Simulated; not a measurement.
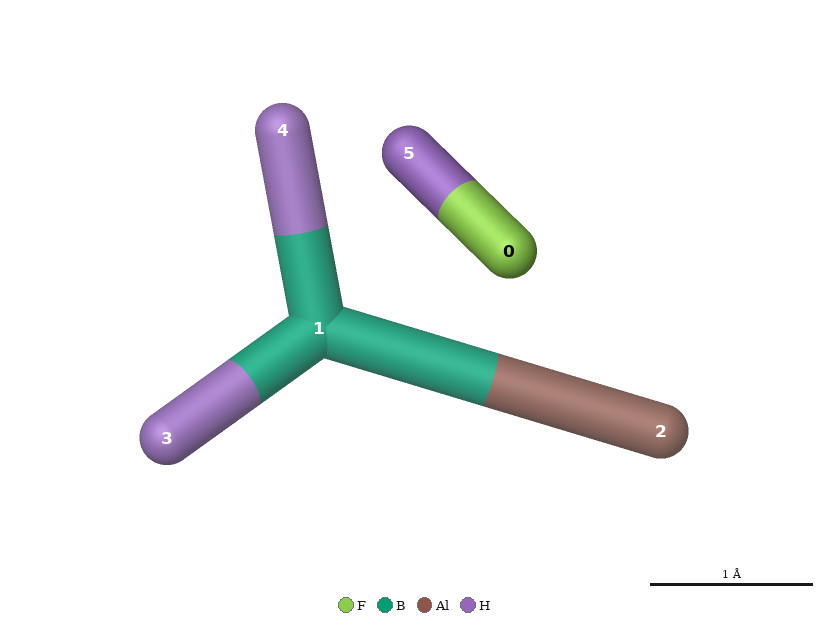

Starting geometry of the run. Atoms are numbered from 0, in the order of the input.

Input file:

```yaml
crystal:
  periodic: [false, false, false]
  atoms:
    - {symbol: F, position_ang: [0.197694, 0.500824, 1.317393]}
    - {symbol: B, position_ang: [-0.358651, -0.370001, -0.736362]}
    - {symbol: Al, position_ang: [-0.025289, -1.999679, 0.725668]}
    - {symbol: H, position_ang: [-1.419788, 0.176206, -1.004953]}
    - {symbol: H, position_ang: [0.604998, 0.394417, -0.989723]}
    - {symbol: H, position_ang: [0.566093, 0.793345, 0.468140]}
basis:
  gaussian: {orbitals: def2-TZVP}
hamiltonian: {xc: pbe0, dispersion: d4}
relax: {f_tol: 0.005, max_steps: 200}
```

It was started with:

```sh
dft run in.yaml --threads 2 --pin off --events-out ev --progress --plain --max-ram 4352MiB
```

Result (its end):

```
mean field -10031.02630910 eV, -368.6334175856 hartree, gradient 1.5e-5 eV, S^2 0.000000; 1 other end points of the search recorded, 0 dependent functions left out
the calculation of the forces begins
reference -10031.02633618 eV, -368.6334185808 hartree; 15, 15 occupied and 102, 102 virtual orbitals, 736 factors
Total energy: -10031.10541993 eV, -368.6363248551 hartree
Atom 0 at     0.186956     0.696864     1.307498 Å, force    -0.000281    -0.001271     0.000496 eV/Å
Atom 1 at    -0.326201    -0.430795    -0.678416 Å, force     0.002649     0.001841    -0.002361 eV/Å
Atom 2 at    -0.145278    -2.315736     0.467719 Å, force     0.000336     0.000070     0.000594 eV/Å
Atom 3 at    -1.359844     0.166434    -0.841243 Å, force    -0.000919     0.000441     0.000132 eV/Å
Atom 4 at     0.638543     0.166490    -1.113140 Å, force    -0.002134    -0.002013     0.001724 eV/Å
Atom 5 at     0.570882     1.211854     0.637745 Å, force     0.000349     0.000933    -0.000586 eV/Å
Dipole moment:     0.145182     0.306648    -0.213699 e Å
```

Time and hardware: the PBE0-D4/def2-TZVP run behind this (6 atoms in its input) took 22 s (wall time) on 2 threads of Intel Xeon Platinum 8488C. The host was shared, and the program was a development build.
